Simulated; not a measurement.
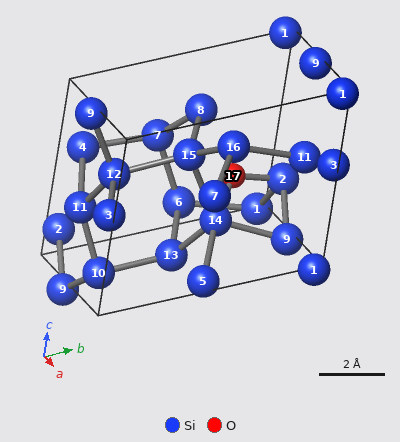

The structure as given in the input (ball-and-stick view of the cell of the calculation, seen slightly off an axis; atoms are numbered from 1 in the order of the input). An atom can appear more than once, as a periodic image.

Si16O: molecular dynamics (part 1 of 2)

- system: Si16O (defect cell, 17 atoms in the cell)
- method: DFT PBE-D3(BJ), scalar-relativistic, plane waves, PAW, PAW set soft_1, spin-polarised

It belongs to a series of runs on one base structure; here: dynamics from the last frame of the run before. Figures and captions count atoms from 1; the log counts them from 0 in places.

## What the program printed
```
Warning: md: disabling space-group detection — thermal motion breaks the input geometry's symmetry, so no spatial operation reduces the k-mesh or symmetrises the density; time reversal is kept, so that k and −k are solved as one point where they differ and the mesh holds both, and exact exchange and, on two spinor components, a DFT+U term hold to it where the run has them: on two components no moment then forms, and a state that bears one, which a typed moment (crystal.atoms[].spin; refused beside efield: under a hybrid functional) reaches, can lie lower, under hf by electronvolts; crystal.symmetry.detect: false (a key that needs symmetry detection or time reversal refuses this as the deck is read) with time_reversal: false beside it drops time reversal too
Engine: dft, aarch64-unknown-linux-gnu
Pseudopotentials: kind: paw
Pseudopotential: Si, paw, valence charge 4, recommended cutoff 420 eV (normal), [file]
Pseudopotential: O, paw, valence charge 6, recommended cutoff 420 eV (normal), [file]
Functional definition: PBE
  parameter kappa = 0.804
  parameter beta = 0.06672455060314922
  exchange = pbe_x(kappa = kappa, mu = beta*pi^2/3)
  correlation = pbe_c(beta = beta)
Crystal: 17 atoms, lattice volume = 320.206 Å³
Basis set: ecut = 420 eV, 6231 PW (Γ), exchange–correlation on 108×108×108 points (8 copies of the dense FFT grid, shifted against one another)
Bands: 53, of which v1, the nominal top of the filled ones, is band 35 counted from 1 (34 counted from 0)
Symmetry: 1 space group operations
k-points: 8
Non-local potential: Si, projectors of the file, l = 0: 2, l = 1: 2, l = 2: 1
Non-local potential: O, projectors of the file, l = 0: 2, l = 1: 2, l = 2: 1
PAW form: soft (Blöchl's): semilocal exchange-correlation on the pseudo side does not see the compensation charge
PAW one-centre angular grid: Si, 110 points (default); XC on 64 Gauss nodes
PAW one-centre angular grid: O, 110 points (default); XC on 64 Gauss nodes
Initial density: superposition of atomic densities (chi_scale 0.1, normalization cell, long waves kept (reshape's long-wave potential 0.44 eV rms))
Starting moments: Σ|m| = 1 μB on 1 of 17 sites
Initial wavefunctions: pseudopotential atomic-orbital guess
Functional: x = pbe(κ = 0.804, μ = 0.2195149727645171), c = pbe(β = 0.06672455060314922)
SCF iter   1: F=—  HF=-10744.730870 eV  |F-HF|=—  |Δ(HF+E_count)|=         —  Δρ=4.54e-2 (↑4.54e-2 ↓3.17e-2)  dr2=3.28e1  dr2_m=2.41e-1  M=0.439 μB ∫|m|=0.681 μB  β_m=0.30  ethr=3.10e-3  ⟨swp⟩=8.9  Hψ=4865  notcnv=0  defer=49
preconditioner: auto → Kerker (q_TF=auto, 2.118 Å⁻¹)  [metal: Δε(μ)=0.016 eV  Ē_g=7.964 eV  σ=0.020 eV  W_gap=0.20  n_scr=58 (ndim 8)  ℏωp=17.2 eV  f_vac=0.000  D(μ)=8.65/eV (n_scr^D=58)]
spin=Collinear: Kerker preconditioning applied to the charge; magnetization (m = ρ↑ − ρ↓) channel mixes plain (no charge-response kernel on spin).
SCF iter   2: F=—  HF=-10741.541628 eV  |F-HF|=—  |Δ(HF+E_count)|=    3.19e0  Δρ=2.35e-2 (↑2.08e-2 ↓2.35e-2)  dr2=6.56e0  dr2_m=3.50e-1  M=0.014 μB ∫|m|=0.340 μB  β_m=0.30  ethr=3.10e-3  ⟨swp⟩=4.2  Hψ=1958  notcnv=0  defer=151
preconditioner: auto → Resta (q_TF=auto, 2.118 Å⁻¹)  ε∞=5.7  [insulator: Δε(μ)=0.117 eV  Ē_g=7.912 eV  σ=0.020 eV  W_gap=0.89  n_scr=58 (ndim 8)  ℏωp=17.1 eV  f_vac=0.000  D(μ)=0.86/eV (n_scr^D=0)  ε∞_Penn≈5.7]
spin=Collinear: Resta preconditioning applied to the charge; magnetization (m = ρ↑ − ρ↓) channel mixes plain (no charge-response kernel on spin).
SCF iter   3: F=—  HF=-10740.697511 eV  |F-HF|=—  |Δ(HF+E_count)|=   8.44e-1  Δρ=1.59e-2 (↑1.52e-2 ↓1.59e-2)  dr2=3.04e0  dr2_m=2.21e-1  M=0.020 μB ∫|m|=0.264 μB  β_m=0.30  ethr=3.10e-3  ⟨swp⟩=2.6  Hψ=1203  notcnv=0  defer=147
SCF iter   4: F=—  HF=-10740.057939 eV  |F-HF|=—  |Δ(HF+E_count)|=   6.40e-1  Δρ=8.16e-3 (↑8.16e-3 ↓6.29e-3)  dr2=1.50e-1  dr2_m=1.32e-1  M=0.108 μB ∫|m|=0.241 μB  β_m=0.30  ethr=3.10e-3  ⟨swp⟩=3.2  Hψ=1536  notcnv=0  defer=147
SCF iter   5: F=—  HF=-10740.074518 eV  |F-HF|=—  |Δ(HF+E_count)|=   1.66e-2  Δρ=6.02e-3 (↑4.82e-3 ↓6.02e-3)  dr2=3.28e-2  dr2_m=8.06e-2  M=0.097 μB ∫|m|=0.204 μB  β_m=0.30  ethr=2.14e-4  ⟨swp⟩=3.6  Hψ=1691  notcnv=0  defer=146
SCF iter   6: F=—  HF=-10740.097063 eV  |F-HF|=—  |Δ(HF+E_count)|=   2.25e-2  Δρ=4.46e-3 (↑3.81e-3 ↓4.46e-3)  dr2=6.80e-3  dr2_m=4.89e-2  M=0.086 μB ∫|m|=0.175 μB  β_m=0.30  ethr=4.69e-5  ⟨swp⟩=2.3  Hψ=1327  notcnv=0  defer=146
SCF iter   7: F=—  HF=-10740.108784 eV  |F-HF|=—  |Δ(HF+E_count)|=   1.17e-2  Δρ=3.47e-3 (↑3.47e-3 ↓2.89e-3)  dr2=1.74e-3  dr2_m=2.95e-2  M=0.079 μB ∫|m|=0.153 μB  β_m=0.30  ethr=9.71e-6  ⟨swp⟩=2.1  Hψ=1286  notcnv=0  defer=146
Mixer restart at iter 7: flushing history
spin-set hold released at iteration 7 (site moments contracting): the magnetisation degrees of freedom join the quasi-Newton model from the next iteration; the mixer history was flushed
SCF iter   8: F=—  HF=-10740.114266 eV  |F-HF|=—  |Δ(HF+E_count)|=   5.48e-3  Δρ=2.49e-3 (↑2.49e-3 ↓2.46e-3)  dr2=4.44e-4  dr2_m=1.79e-2  M=0.076 μB ∫|m|=0.137 μB  β_m=0.65  ethr=2.48e-6  ⟨swp⟩=1.5  Hψ=992  notcnv=0  defer=146
SCF iter   9: F=—  HF=-10740.124227 eV  |F-HF|=—  |Δ(HF+E_count)|=   9.96e-3  Δρ=1.16e-3 (↑1.16e-3 ↓3.95e-4)  dr2=7.40e-3  dr2_m=4.54e-4  M=0.047 μB ∫|m|=0.068 μB  β_m=0.52  ethr=6.35e-7  ⟨swp⟩=3.0  Hψ=1688  notcnv=0  defer=146
SCF iter  10: F=—  HF=-10740.123160 eV  |F-HF|=—  |Δ(HF+E_count)|=   1.07e-3  Δρ=1.49e-4 (↑1.44e-4 ↓1.49e-4)  dr2=6.62e-6  dr2_m=6.21e-5  M=0.044 μB ∫|m|=0.058 μB  β_m=0.76  ethr=6.35e-7  ⟨swp⟩=2.9  Hψ=1633  notcnv=0  defer=146
SCF iter  11: F=—  HF=-10740.123267 eV  |F-HF|=—  |Δ(HF+E_count)|=   1.08e-4  Δρ=8.19e-5 (↑8.19e-5 ↓7.58e-5)  dr2=1.73e-6  dr2_m=1.81e-5  M=0.035 μB ∫|m|=0.045 μB  β_m=0.88  ethr=9.45e-9  ⟨swp⟩=3.2  Hψ=1802  notcnv=0  defer=146
SCF iter  12: F=—  HF=-10740.123327 eV  |F-HF|=—  |Δ(HF+E_count)|=   5.92e-5  Δρ=3.60e-5 (↑3.43e-5 ↓3.60e-5)  dr2=7.20e-7  dr2_m=3.55e-6  M=0.022 μB ∫|m|=0.027 μB  β_m=0.94  ethr=2.47e-9  ⟨swp⟩=3.2  Hψ=1842  notcnv=0  defer=146
SCF iter  13: F=—  HF=-10740.123342 eV  |F-HF|=—  |Δ(HF+E_count)|=   1.56e-5  Δρ=2.17e-5 (↑2.17e-5 ↓1.83e-5)  dr2=5.60e-7  dr2_m=1.15e-6  M=0.014 μB ∫|m|=0.017 μB  β_m=0.97  ethr=1.03e-9  ⟨swp⟩=3.3  Hψ=1770  notcnv=0  defer=146
iter 14 did not close the SCF: its close was put off for a magnetic moment that had not settled (scf_convergence_deferred on its scf_iter line)
SCF iter  14: F=-10740.123351 eV  HF=-10740.123350 eV  |F-HF|=2.01e-7  |Δ(HF+E_count)|=   8.04e-6  Δρ=5.27e-6 (↑5.27e-6 ↓5.06e-6)  dr2=7.79e-8  dr2_m=6.88e-8  M=0.003 μB ∫|m|=0.004 μB  β_m=0.98  ethr=1.43e-10  ⟨swp⟩=3.1  Hψ=3676  notcnv=0
iter 15 did not close the SCF: its close was put off for a magnetic moment that had not settled (scf_convergence_deferred on its scf_iter line)
SCF iter  15: F=-10740.123351 eV  HF=-10740.123351 eV  |F-HF|=5.06e-8  |Δ(HF+E_count)|=   5.39e-7  Δρ=2.49e-6 (↑2.49e-6 ↓2.36e-6)  dr2=1.02e-8  dr2_m=1.61e-8  M=0.001 μB ∫|m|=0.002 μB  β_m=0.99  ethr=1.11e-10  ⟨swp⟩=2.2  Hψ=3096  notcnv=0
iter 16 did not close the SCF: its close was put off for a magnetic moment that had not settled (scf_convergence_deferred on its scf_iter line)
SCF iter  16: F=-10740.123351 eV  HF=-10740.123351 eV  |F-HF|=3.94e-9  |Δ(HF+E_count)|=   1.41e-7  Δρ=7.64e-7 (↑6.39e-7 ↓7.64e-7)  dr2=1.40e-9  dr2_m=1.34e-9  M=0.000 μB ∫|m|=0.000 μB  β_m=1.00  ethr=1.46e-11  ⟨swp⟩=1.4  Hψ=2733  notcnv=0
iter 17 did not close the SCF: its close was put off for a magnetic moment that had not settled (scf_convergence_deferred on its scf_iter line)
SCF iter  17: F=-10740.123351 eV  HF=-10740.123351 eV  |F-HF|=6.06e-10  |Δ(HF+E_count)|=   1.10e-8  Δρ=2.58e-7 (↑2.46e-7 ↓2.58e-7)  dr2=1.85e-10  dr2_m=1.64e-10  M=0.000 μB ∫|m|=0.000 μB  β_m=1.00  ethr=2.00e-12  ⟨swp⟩=1.0  Hψ=2580  notcnv=0
SCF iter  18: F=-10740.123351 eV  HF=-10740.123351 eV  |F-HF|=8.73e-11  |Δ(HF+E_count)|=   1.50e-9  Δρ=1.33e-7 (↑1.15e-7 ↓1.33e-7)  dr2=1.82e-10  dr2_m=1.32e-11  M=0.000 μB ∫|m|=0.000 μB  ethr=1.00e-12  ⟨swp⟩=1.0  Hψ=2170  notcnv=0
WARN: the starting moments were not kept: the SCF closed with an absolute magnetisation of 4.6e-5 μB, where they sum to 1 μB in size (1 site). That is at most 0.1 of that sum. Measured as dr2_m measures the in/out step, that magnetisation stands 5.5e-11 eV from none, at or under the dr2_threshold of 1.0e-7 eV: it is no larger than a step whose dr2_m would equal this threshold. The system may hold no moment; this SCF shows only that its start led to no more than that. To try another start: raise the starting moments (crystal.atoms[].spin, magnetization.per_species, magnetization.initial_magnetization, or on a non-collinear deck that types none of these the spinor_matrix: blocks that start its atoms; where the total moment is fixed, keep their sum and leave initial_magnetization as it is; typed ones take the place of any that the run laid by itself, positive ones on a crystal's lanthanoids without a Hubbard term where scf.initial_density.shell_occupations: [] is typed) or, if the notice of its spin-set hold's release reads "site moments contracting" or "site moments show no strong build", lengthen the hold (scf.mixing.spin_hold: { on: { confirm: 4 } }). Each may lead to a state that holds a moment. A second SCF, from the converged charge density, with the starting moments and any scf.initial_density.shell_occupations laid on it anew, would have followed, and was not run: the deck does not ask for one (magnetization.retry_lost_moments is false, the default). To let it run, set magnetization.retry_lost_moments: true and run the deck again, where that key's refused combinations let it; where memory then withholds it, that run's warning says so.
WARN: dispersion: an atom stands within reach of a switch of its C6 between two reference coordination numbers of its element: through that C6 alone, e_disp changes by 0.025 eV or more while the distances to its neighbours run over a stretch of 0.05 Å that contains this geometry (sites counted from 0 in the run's list of atoms or, in a supercell that it derives, in that cell's: here a list of 17) — site 4 (Si): coordination number 3.194 (about 3.01 to 3.38 with every neighbour 0.05 Å farther or nearer), switch near 3.404 between the references 2.941 (weight 0.82) and 3.868 (weight 0.17), e_disp changing by some 0.04 eV. This is how the published method behaves, and the energy and the forces stay consistent. Where you compare this geometry's total energy with another's, compare their components.e_disp too, and, where the geometries are yours to choose, keep both on one side of the switch, which a site's coordination number tells: a relaxation that ends in reach of it can search the other side under relax.adjacent_minimum: search, except where no move that the cell, the constraints and the symmetry allow carries the atom there
SCF 1 converged in 18 iterations: F = -10740.123351 eV  dr2 = 1.82e-10
  greatest PAW one-centre occupation: 0.875 electrons in one spin orbital (limit 2), on the O atom at site 16 (counted from 0), in its partial waves of l = 0
md step     0: t =     0.00 fs  T =  1185.9 K  F+E_penalty+E_count = -10740.12335103 eV  E_kin = 2.605882 eV  (18 SCF iters)
Initial density: handed on by an earlier stage of this run
Starting moments: Σ|m| = 1 μB on 1 of 17 sites; this step starts from the density that it was given
[...]
Initial wavefunctions: those handed on with the density
preconditioner: auto → Kerker (q_TF=auto, 2.118 Å⁻¹)  [metal: Δε(μ)=0.032 eV  Ē_g=7.903 eV  σ=0.020 eV  W_gap=0.38  n_scr=58 (ndim 8)  ℏωp=17.1 eV  f_vac=0.000  D(μ)=5.36/eV (n_scr^D=26)]
spin=Collinear: Kerker preconditioning applied to the charge; magnetization (m = ρ↑ − ρ↓) channel mixes plain (no charge-response kernel on spin).
the starting moments were not kept: the SCF closed with an absolute magnetisation of 9.1e-6 μB, where they sum to 1 μB in size (1 site). That is at most 0.1 of that sum. Measured as dr2_m measures the in/out step, that magnetisation stands 2.3e-12 eV from none, at or under the dr2_threshold of 1.0e-7 eV: it is no larger than a step whose dr2_m would equal this threshold.
WARN: dispersion: an atom stands within reach of a switch of its C6 between two reference coordination numbers of its element: through that C6 alone, e_disp changes by 0.025 eV or more while the distances to its neighbours run over a stretch of 0.05 Å that contains this geometry (sites counted from 0 in the run's list of atoms or, in a supercell that it derives, in that cell's: here a list of 17) — site 4 (Si): coordination number 3.197 (about 3.01 to 3.38 with every neighbour 0.05 Å farther or nearer), switch near 3.404 between the references 2.941 (weight 0.82) and 3.868 (weight 0.18), e_disp changing by some 0.04 eV. This is how the published method behaves, and the energy and the forces stay consistent. Where you compare this geometry's total energy with another's, compare their components.e_disp too, and, where the geometries are yours to choose, keep both on one side of the switch, which a site's coordination number tells: a relaxation that ends in reach of it can search the other side under relax.adjacent_minimum: search, except where no move that the cell, the constraints and the symmetry allow carries the atom there
md step     1: t =     1.00 fs  T =  1150.2 K  F+E_penalty+E_count = -10740.13031679 eV  E_kin = 2.527473 eV  (7 SCF iters)
[... from here on the SCF iterations and repeated set-up lines of each step are left out, up to the last step ...]
md step     2: t =     2.00 fs  T =  1158.8 K  F+E_penalty+E_count = -10740.12897094 eV  E_kin = 2.546389 eV  (7 SCF iters)
md step     3: t =     3.00 fs  T =  1181.6 K  F+E_penalty+E_count = -10740.11543843 eV  E_kin = 2.596487 eV  (7 SCF iters)
md step     4: t =     4.00 fs  T =  1234.9 K  F+E_penalty+E_count = -10740.08904543 eV  E_kin = 2.713689 eV  (8 SCF iters)
md step     5: t =     5.00 fs  T =  1251.5 K  F+E_penalty+E_count = -10740.04645529 eV  E_kin = 2.750145 eV  (7 SCF iters)
md step     6: t =     6.00 fs  T =  1236.4 K  F+E_penalty+E_count = -10739.98643101 eV  E_kin = 2.716943 eV  (8 SCF iters)
md step     7: t =     7.00 fs  T =  1168.5 K  F+E_penalty+E_count = -10739.90787366 eV  E_kin = 2.567758 eV  (7 SCF iters)
md step     8: t =     8.00 fs  T =  1192.3 K  F+E_penalty+E_count = -10739.81550414 eV  E_kin = 2.619953 eV  (7 SCF iters)
md step     9: t =     9.00 fs  T =  1193.4 K  F+E_penalty+E_count = -10739.71268399 eV  E_kin = 2.622403 eV  (7 SCF iters)
md step    10: t =    10.00 fs  T =  1140.8 K  F+E_penalty+E_count = -10739.59975858 eV  E_kin = 2.506824 eV  (7 SCF iters)
md step    11: t =    11.00 fs  T =  1135.6 K  F+E_penalty+E_count = -10739.48247287 eV  E_kin = 2.495311 eV  (7 SCF iters)
md step    12: t =    12.00 fs  T =  1057.4 K  F+E_penalty+E_count = -10739.36135771 eV  E_kin = 2.323449 eV  (7 SCF iters)
md step    13: t =    13.00 fs  T =  1020.1 K  F+E_penalty+E_count = -10739.24218704 eV  E_kin = 2.241693 eV  (7 SCF iters)
md step    14: t =    14.00 fs  T =   936.7 K  F+E_penalty+E_count = -10739.13629259 eV  E_kin = 2.058293 eV  (7 SCF iters)
md step    15: t =    15.00 fs  T =   891.1 K  F+E_penalty+E_count = -10739.04554097 eV  E_kin = 1.958075 eV  (8 SCF iters)
md step    16: t =    16.00 fs  T =   836.0 K  F+E_penalty+E_count = -10738.97246183 eV  E_kin = 1.837099 eV  (7 SCF iters)
md step    17: t =    17.00 fs  T =   820.3 K  F+E_penalty+E_count = -10738.92080141 eV  E_kin = 1.802616 eV  (7 SCF iters)
preconditioner: auto → Resta (q_TF=auto, 2.118 Å⁻¹)  ε∞=5.7  [insulator: Δε(μ)=0.065 eV  Ē_g=7.934 eV  σ=0.020 eV  W_gap=0.67  n_scr=58 (ndim 8)  ℏωp=17.1 e
[...]
preconditioner: auto → Resta (q_TF=auto, 2.118 Å⁻¹)  ε∞=5.6  [insulator: Δε(μ)=0.193 eV  Ē_g=7.991 eV  σ=0.020 eV  W_gap=0.98  n_scr=58 (ndim 8)  ℏωp=17.1 eV  f_vac=0.000  D(μ)=0.19/eV (n_scr^D=0)  ε∞_Penn≈5.6]
spin=Collinear: Resta preconditioning applied to the charge; magnetization (m = ρ↑ − ρ↓) channel mixes plain (no charge-response kernel on spin).
SCF iter   2: F=—  HF=-10740.326669 eV  |F-HF|=—  |Δ(HF+E_count)|=   5.56e-4  Δρ=5.17e-4 (↑5.17e-4 ↓4.92e-4)  dr2=2.26e-3  dr2_m=2.55e-4  M=0.000 μB ∫|m|=0.003 μB  β_m=0.60  ethr=6.23e-6  ⟨swp⟩=1.4  Hψ=854  notcnv=0
SCF iter   3: F=—  HF=-10740.326388 eV  |F-HF|=—  |Δ(HF+E_count)|=   2.81e-4  Δρ=1.32e-4 (↑1.30e-4 ↓1.32e-4)  dr2=1.37e-4  dr2_m=7.14e-6  M=0.000 μB ∫|m|=0.001 μB  β_m=0.60  ethr=3.22e-6  ⟨swp⟩=2.4  Hψ=1278  notcnv=0
SCF iter   4: F=—  HF=-10740.326375 eV  |F-HF|=—  |Δ(HF+E_count)|=   1.36e-5  Δρ=3.79e-5 (↑3.79e-5 ↓3.78e-5)  dr2=2.07e-5  dr2_m=4.42e-7  M=0.000 μB ∫|m|=0.000 μB  β_m=0.63  ethr=1.96e-7  ⟨swp⟩=2.0  Hψ=1404  notcnv=0
SCF iter   5: F=—  HF=-10740.326339 eV  |F-HF|=—  |Δ(HF+E_count)|=   3.60e-5  Δρ=9.46e-6 (↑9.46e-6 ↓9.46e-6)  dr2=1.91e-6  dr2_m=2.12e-9  M=0.000 μB ∫|m|=0.000 μB  β_m=0.78  ethr=2.95e-8  ⟨swp⟩=2.1  Hψ=1223  notcnv=0
SCF iter   6: F=—  HF=-10740.326339 eV  |F-HF|=—  |Δ(HF+E_count)|=   5.06e-7  Δρ=2.75e-6 (↑2.75e-6 ↓2.67e-6)  dr2=1.16e-7  dr2_m=2.39e-9  M=-0.000 μB ∫|m|=0.000 μB  β_m=0.89  ethr=2.73e-9  ⟨swp⟩=2.2  Hψ=1228  notcnv=0
SCF iter   7: F=-10740.326339 eV  HF=-10740.326339 eV  |F-HF|=1.78e-9  |Δ(HF+E_count)|=   9.87e-8  Δρ=5.03e-7 (↑5.01e-7 ↓5.03e-7)  dr2=5.22e-9  dr2_m=1.23e-11  M=-0.000 μB ∫|m|=0.000 μB  ethr=1.43e-10  ⟨swp⟩=4.0  Hψ=2493  notcnv=0
the starting moments were not kept: the SCF closed with an absolute magnetisation of 3.2e-6 μB, where they sum to 1 μB in size (1 site). That is at most 0.1 of that sum. Measured as dr2_m measures the in/out step, that magnetisation stands 5.2e-13 eV from none, at or under the dr2_threshold of 1.0e-7 eV: it is no larger than a step whose dr2_m would equal this threshold.
SCF 101 converged in 7 iterations: F = -10740.326339 eV  dr2 = 5.22e-9
md step   100: t =   100.00 fs  T =  1467.6 K  F+E_penalty+E_count = -10740.32633935 eV  E_kin = 3.224937 eV  (7 SCF iters)
```

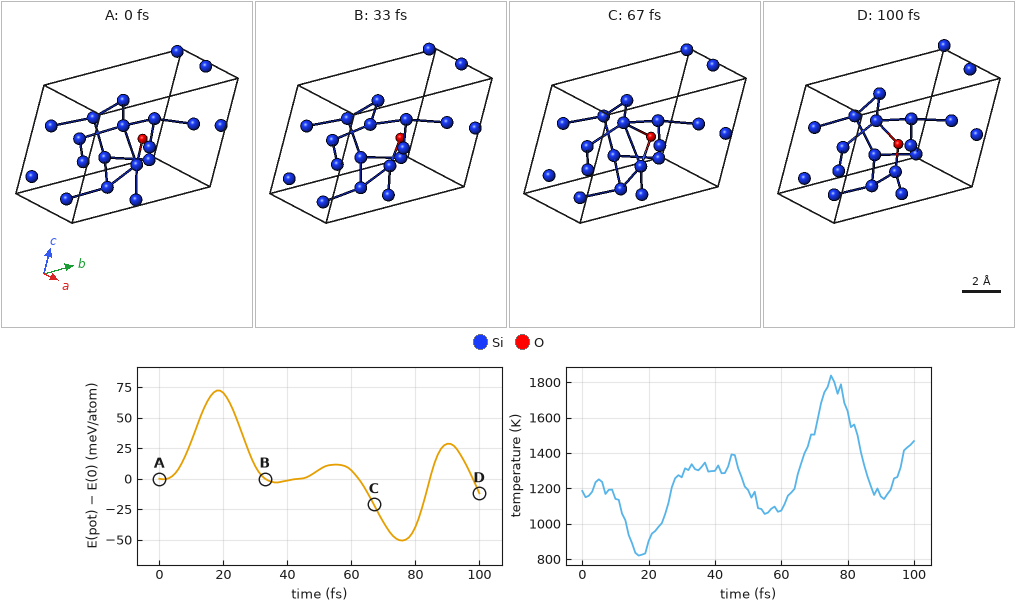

Frames of the molecular dynamics (ball-and-stick, reduced simulation cell, seen slightly off an axis) above the curves, on which the letters mark them. The trajectory kept here has 101 frames over 100 fs. The temperature starts at 1186 K, ranges from 820 to 1838 K and averages 1352 K over the second half. The potential energy ends 11.9 meV/atom below its first value. With the common drift removed, the root-mean-square displacement is 0.62 Å, and O17 has moved furthest (1.85 Å).

```
SCF converged after 7 iterations
Magnetization: -0.0000 μB (35.0000 up, 35.0000 down)
Absolute magnetization: 0.0000 μB (∫|ρ↑−ρ↓|, with the PAW one-centre terms)
Spin contamination: 0.0000 ħ² per cell (⟨S²⟩ above its minimum at these occupations)
Per-site moments (μB) at R_I (Å): [(-1.3028892141777489e-8, 0.939359429307191), (2.6664854364690344e-8, 0.9715436969986861), (1.7022487625444382e-8, 0.9525680422044773), (2.0882091408988814e-8, 0.8869799161470071), (2.2108353065959374e-8, 0.874909125955153), (-8.086016779815876e-9, 0.939359429307191), (2.5771760111873307e-9, 0.9555648576860217), (-4.599052123950635e-8, 0.8929834929265831), (3.169573831487202e-8, 0.9715436969986861), (-2.339450942026058e-9, 0.9170981858509344), (1.6957618223614487e-8, 0.8869799161470071), (-3.855516609657465e-9, 0.9543116516703959), (1.1881377473835741e-8, 0.9035271713636197), (1.3714740451566003e-8, 0.6474601038688573), (6.990314046666741e-10, 0.7285285961438481), (-7.836667653701064e-9, 0.9501106226550149), (4.272705719745042e-8, 0.6474601038688573)]
Free energy (F): -10740.326339 eV
Harris-Foulkes:  -10740.326339 eV  (|F-HF|=1.78e-9)
Internal energy: -10740.325813 eV  (E = F + TS)
E sigma→0 (E₀):  -10740.326076 eV
Entropy (-TS):   -0.000526 eV (-0.031 meV/atom)
Fermi energy:    6.554133 eV
--- Per-component energies (eV) ---
  E_band       = 66.515906
  E_kinetic    = 829.065013
  E_local      = -993.267014  (includes V_loc(G=0)·N_el)
  E_nonlocal   = 418.493960
  E_hartree    = 369.317910
  E_xc         = -976.010651
  E_vxc        = -856.734564  (∫ρ·V_xc dr)
  E_paw        = -8348.508992  (= ΣΔE_a)
  E_vpaw       = -69.679164  (= ΣTr[D̂ρ^β])
  E_aug_tail   = 0.001379  (compensation charges beyond the density's cutoff)
  E_ewald      = -2034.186371
  E_disp       = -5.231048  (pairwise vdW)
  E_smearing   = -0.000526  (= −TS)
  E_closure    = -0.000000  (closes the sum)
  Σ components = -10740.326339   (vs F -10740.326339, Δ=0.00e0)
```

Timing: the PBE-D3(BJ) dynamics run behind this (17 atoms in its input) took 26 min of wall time on one thread of Arm Neoverse V1, with a peak memory of 0.66 GiB. Command: `dft run input.yaml --threads 1 --pin off --max-ram 3072MiB --backend cpu --events-out ev --progress --plain --runs-dir out`. The host was shared, so the time is rough. The program was a development build.
